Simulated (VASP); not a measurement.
# States at the surface and inside: Ti(101̄0)

A slab of 12 layers with Ti(101̄0) faces, relaxed. Calculated in VASP with the PBE functional (a plane-wave cutoff of 320 eV and 10 × 7 × 1 k-points). The curves give the density of states an atom of a layer. Energies come in steps of 0.2 eV.

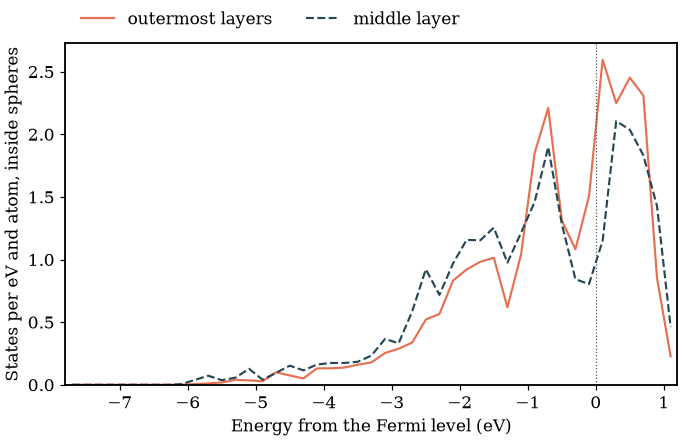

On average between 0 and 1 eV the outermost layers have 2.1 states per eV and atom, the middle layer 1.7. Between −4 and −2 eV the outermost layers have 0.34 states per eV and atom on average, the middle layer 0.47.

The run (VASP, SCF, PBE, Ti, 12 atoms, k-mesh 10×7×1, cutoff 320 eV) took 42 s on 4 MPI ranks of Intel Xeon 6975P-C (Granite Rapids), shared host.
